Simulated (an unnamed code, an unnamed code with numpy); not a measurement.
# InP: band edges, effective masses and transport, part 3 of 3

Aim: where do the bands of InP have their extrema, how heavy are electrons and holes, and what Seebeck coefficient follows?

unnamed code; DFT r2SCAN, scalar-relativistic, plane waves, PAW; PAW set soft_1.

So far, gap on the ground-state mesh (eV): step 2 (a first look on a coarse mesh) 1.14; step 3 (relaxing cell and atoms, k-mesh 8×8×8, smearing width 0.02 eV) 1.02; step 6 (k-mesh 8×8×8, smearing width 0.01 eV, other band count) 1.02.

### 7. Transport from the interpolated bands

Boltzmann transport with one relaxation time: doping only moves the chemical potential, and τ drops out of the Seebeck and Hall coefficients.

This step: DFT r2SCAN, scalar-relativistic, plane waves, PAW; PAW set soft_1 (unnamed code with numpy post-processing).

Numbers from this step:

* hole density-of-states mass at 300 K: 1.36 m_e, all valleys
* electron density-of-states mass at 300 K: 0.0807 m_e, all valleys; rough where light
* gap used: 1.022 eV

Rigid bands, constant relaxation time; rows that the mesh does not resolve are left out; x, y and z agree. Transport, by row, the first 40 of 42 rows:

```
T (K)  doping (cm^-3, + holes)  mu - E_VBM (eV)  S x (uV/K)  sigma/tau x (1/(Ω m s))  kappa_e/tau x (W/(m K s))  S² sigma/tau x (W/(m K² s))  R_H, B along z (cm³/C)  Lorenz number (1e-8 V²/K²)  conductivity mass (m_e)  minority/majority carriers  mean S with tau ~ 1/DOS (uV/K)
  300                 -1.00e21            2.046       -36.1                  9.66e19                    7.22e14                      1.26e11                -0.00498                        2.49                    0.292                    1.70e-36                             5.1
  300                 -3.00e20            1.854       -47.1                  3.23e19                    2.55e14                      7.18e10                  -0.018                        2.63                    0.262                    9.40e-33                              32
  300                 -1.00e20            1.619       -17.3                  1.42e19                    1.04e14                       4.22e9                 -0.0604                        2.44                    0.199                    2.50e-28                             3.8
  300                 -3.00e19            1.358       -31.8                  6.24e18                    4.48e13                       6.29e9                  -0.207                        2.39                    0.136                    2.10e-23                           -15.5
  300                  1.00e17           0.1548       755.4                  5.72e15                    3.27e10                       3.27e9                    73.7                         1.9                    0.492                    1.60e-14                           693.1
  300                  1.00e18           0.0951       557.1                  5.73e16                    3.27e11                      1.78e10                    7.36                         1.9                    0.492                    1.60e-16                           495.2
  300                  3.00e18           0.0663       462.8                  1.72e17                    9.81e11                      3.69e10                    2.45                         1.9                    0.491                    1.70e-17                           401.5
  300                  1.00e19           0.0337       360.4                  5.77e17                    3.27e12                      7.49e10                   0.727                        1.89                    0.489                    1.40e-18                           301.3
  300                  3.00e19           0.0014       268.9                  1.75e18                    9.85e12                      1.27e11                   0.236                        1.87                    0.482                    1.40e-19                           216.2
  300                  1.00e20          -0.0423       172.7                  6.01e18                    3.37e13                      1.79e11                  0.0662                        1.87                    0.469                    7.60e-21                           137.1
  300                  3.00e20           -0.104        93.1                  1.82e19                    1.12e14                      1.58e11                  0.0204                        2.06                    0.464                    2.30e-22                            69.3
  300                  1.00e21          -0.2358          44                  5.53e19                    3.93e14                      1.07e11                 0.00564                        2.37                    0.509                    4.30e-25                            24.1
  600                 -1.00e21            2.029       -71.2                  9.45e19                    1.40e15                      4.79e11                -0.00498                        2.47                    0.298                    1.10e-18                             2.8
  600                 -3.00e20             1.83       -82.9                  3.23e19                    5.80e14                      2.22e11                 -0.0181                           3                    0.262                    1.80e-16                            50.9
  600                 -1.00e20            1.606       -43.2                  1.40e19                    2.30e14                      2.61e10                  -0.061                        2.74                    0.201                    4.10e-14                              11
  600                 -3.00e19            1.346       -62.2                  6.05e18                    8.32e13                      2.34e10                   -0.21                        2.29                     0.14                    2.10e-11                           -19.4
  600                 -1.00e19            1.187      -107.5                  2.48e18                    3.12e13                      2.86e10                  -0.634                         2.1                    0.114                     1.30e-9                           -50.7
  600                 -1.00e18            1.001      -268.4                  2.87e17                    3.19e12                      2.07e10                   -6.33                        1.85                   0.0981                     4.90e-7                          -212.7
  600                 -1.00e17           0.8735        -462                  2.93e16                    3.19e11                       6.25e9                   -63.3                        1.81                   0.0963                     5.70e-5                          -406.6
  600                  1.00e17           0.3686       836.4                  5.88e15                    6.61e10                       4.11e9                    63.9                        1.87                    0.479                     5.80e-5                           746.2
  600                  1.00e18           0.2494       638.7                  5.88e16                    6.14e11                      2.40e10                     6.4                        1.74                     0.48                     5.80e-7                           591.7
  600                  3.00e18           0.1923       544.1                  1.76e17                    1.84e12                      5.22e10                    2.13                        1.74                    0.479                     6.40e-8                           497.7
  600                  1.00e19           0.1292       440.6                  5.88e17                    6.16e12                      1.14e11                   0.638                        1.75                    0.479                     5.70e-9                           394.7
  600                  3.00e19           0.0697       346.6                  1.76e18                    1.86e13                      2.12e11                   0.211                        1.76                    0.479                    6.00e-10                           302.2
  600                  1.00e20          -0.0016       245.4                  5.89e18                    6.36e13                      3.55e11                  0.0621                         1.8                    0.478                    4.50e-11                           204.5
  600                  3.00e20          -0.0836       158.5                  1.75e19                    2.02e14                      4.39e11                  0.0199                        1.93                    0.483                    3.10e-12                           121.7
  600                  1.00e21          -0.2261        85.1                  5.47e19                    7.22e14                      3.96e11                 0.00554                         2.2                    0.515                    5.90e-14                            52.7
  900                 -3.00e20            1.792      -115.2                  3.20e19                    9.38e14                      4.24e11                 -0.0184                        3.26                    0.265                    7.30e-11                            48.8
  900                 -1.00e20            1.574       -81.2                  1.38e19                    4.07e14                      9.08e10                 -0.0618                        3.29                    0.205                     3.70e-9                            10.9
  900                 -3.00e19            1.324       -96.5                  5.75e18                    1.25e14                      5.36e10                  -0.214                        2.41                    0.147                     3.10e-7                             -34
  900                 -1.00e19            1.157      -152.4                  2.30e18                    4.32e13                      5.33e10                  -0.646                        2.09                    0.123                     8.00e-6                           -84.2
  900                 -3.00e18            1.026      -237.8                  7.52e17                    1.32e13                      4.25e10                   -2.15                        1.95                    0.112                     1.40e-4                          -170.6
  900                 -1.00e18           0.9283      -325.8                  2.58e17                    4.58e12                      2.74e10                   -6.44                        1.97                    0.109                      0.0015                          -259.8
  900                 -1.00e17           0.7543      -468.8                  3.07e16                    2.27e12                       6.75e9                   -53.2                        8.22                        -                        0.13                          -443.9
  900                  1.00e17            0.593         304                  1.03e16                    5.44e12                       9.54e8                   -38.6                        58.5                        -                        0.13                            -589
  900                  1.00e18           0.4246       676.7                  5.78e16                    1.86e12                      2.65e10                     5.7                        3.58                    0.488                      0.0016                           152.5
  900                  3.00e18           0.3393       592.5                  1.72e17                    3.06e12                      6.04e10                    1.99                        1.98                    0.492                     1.80e-4                             471
  900                  1.00e19           0.2452       490.1                  5.73e17                    9.26e12                      1.38e11                   0.601                         1.8                    0.492                     1.60e-5                           436.4
  900                  3.00e19           0.1579       396.1                  1.72e18                    2.76e13                      2.69e11                     0.2                        1.79                    0.493                     1.80e-6                           348.8
  900                  1.00e20           0.0572       294.1                  5.70e18                    9.32e13                      4.93e11                  0.0593                        1.82                    0.494                     1.40e-7                           248.6
```

Mean of the diagonal. Seebeck coefficient against p-type doping:

```csv
p-type doping (cm^-3),300 K (μV/K),600 K (μV/K),900 K (μV/K)
1.0e17,755,836,304
1.0e18,557,639,677
3.0e18,463,544,592
1.0e19,360,441,490
3.0e19,269,347,396
1.0e20,173,245,294
3.0e20,93.1,158,205
1.0e21,44,85.1,121
```

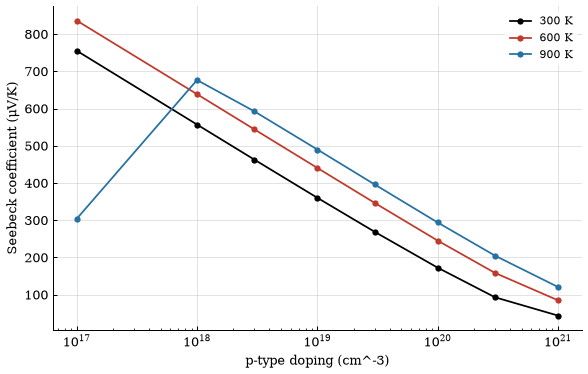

Seebeck coefficient, plotted against p-type doping.

Table of density of states by energy, zero at the valence-band maximum; read off at these points:

| energy (eV) | density of states (states/eV/cell) |
| --- | --- |
| -1.500 | 1.65 |
| -1.460 | 1.67 |
| -1.250 | 1.53 |
| -1.000 | 1.62 |
| -0.750 | 0.899 |
| -0.500 | 0.569 |
| -0.250 | 0.358 |
| 0.000 | 0.016 |
| 0.250 | 0 |
| 0.500 | 0 |
| 0.750 | 0 |
| 1.000 | 0 |
| 1.250 | 0.006 |
| 1.500 | 0.013 |
| 1.750 | 0.033 |
| 2.000 | 0.196 |
| 2.250 | 0.623 |
| 2.500 | 0.919 |

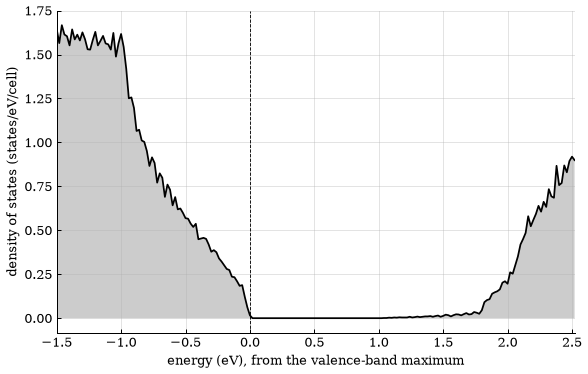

Density of states, plotted against energy.

The hot, lightly doped rows show conduction by both carriers. Its onset is set by the gap, which a semilocal level does not get right.

Settings: bands on 18×18×18 points, 1247 star functions (5 a point), sums on 108×108×108; no shift of the gap.

The thermal density-of-states mass of electrons, 0.081 mₑ, agrees with 0.073 mₑ from the curvature and the valley count.

### 8. Results

```
gap                                                      : 1.022 eV, direct
valence-band maximum                                     : Γ
conduction-band minimum                                  : Γ
electron masses (mₑ)                                     : 0.0727, 0.0727, 0.0727
hole masses along [100], from the top branch down (mₑ)   : 0.438, 0.438, 0.0723
hole masses along [111], from the top branch down (mₑ)   : 0.98, 0.98, 0.0612
Seebeck coefficient at 300 K, p-type 1e19 cm⁻³ (x, y, z) : 360, 360, 360 µV/K
```

What this shows: InP has a direct gap of 1.02 eV at this level, from Γ to Γ, with conductivity masses of 0.073 mₑ (from the curvature) for electrons and 0.49 mₑ (thermal average) for holes. The conduction valley is nearly isotropic. It turns non-parabolic quickly (1.1 per eV), so the mass rises with filling. The valence top is 3-fold degenerate, so holes have several branches whose masses depend on direction. Spin–orbit coupling, left out here, would split a branch off, which lowers the hole density of states and the p-type Seebeck coefficient. At 1e20 cm⁻³ and 300 K the power factor over τ is larger for holes, by a factor of 42; equal relaxation times are assumed, which favours heavy bands. At low doping and high temperature, carriers excited across this gap cut the Seebeck coefficient and raise the Lorenz number. In a two-band k·p picture mₑ/m* = 1 + E_P/E_g, which gives a Kane energy of 13 eV: the mass scales with the gap, so a level that opens the gap makes the electrons heavier. Between 1e17 and 1e18 cm⁻³ the Seebeck coefficient of holes falls by 198 µV/K, the (k/e) ln 10 = 198 µV/K a decade of a non-degenerate gas. The Lorenz number goes from 1.90 there (1.86 for one parabolic band at constant τ) to 2.37 at 1e21 cm⁻³, near the degenerate limit of 2.44, in 1e-8 V²/K². Semilocal functionals usually give gaps that are too small, and light masses that are too light along with them. Spin–orbit coupling is left out, which can shift and split bands of the heavier elements. The PAW files were made for PBE, whichever functional acts on the valence electrons.

Wall times in the study that this comes from, which may hold more runs than are used here (unnamed code, InP, 2 atoms), all on 4 threads of Arm Neoverse V1, shared host:

| run | level | k-mesh | cutoff | dense mesh | runs | wall time |
| --- | --- | --- | --- | --- | --- | --- |
| SCF | r2SCAN | 6×6×6 | 500 eV | – | 1 | 1.3 s |
| cell relaxation | r2SCAN | 8×8×8 | 500 eV | – | 2 | 4.3 to 7.5 s each |
| SCF, dense-mesh levels and bands, from a saved state | r2SCAN | 8×8×8 | 500 eV | 18×18×18 | 1 | 8.4 s |
| SCF and states at listed k-points, from a saved state | r2SCAN | 8×8×8 | 500 eV | – | 1 | 6.3 s |
| SCF | r2SCAN, spin-orbit | 8×8×8 | 500 eV | – | 1 | 8 s |
| SCF, dense-mesh levels and bands, from a saved state | r2SCAN, spin-orbit | 8×8×8 | 500 eV | 18×18×18 | 1 | 37 s |
| SCF and states at listed k-points, from a saved state | r2SCAN, spin-orbit | 8×8×8 | 500 eV | – | 1 | 28 s |
| SCF | PBEsol | 8×8×8 | 420 eV | – | 1 | 0.95 s |
| SCF, dense-mesh levels and bands, from a saved state | PBEsol | 8×8×8 | 420 eV | 18×18×18 | 1 | 4 s |
| SCF and states at listed k-points, from a saved state | PBEsol | 8×8×8 | 420 eV | – | 1 | 3 s |

Each time is that of one step. Some steps read the files of earlier runs, which need not all be listed here.

[Launcher and loader lines and one remark on files are left out of these logs.]

[Logs are printed without paths, hosts, clocks, repeated set-up lines and the standing remarks that a program may print on its own settings, such as how far it seeks lower states.]

[Hosts, paths, dates, database ids (printed as entryN), source tags and the programs' standing remarks are cut or masked in the printed files.]
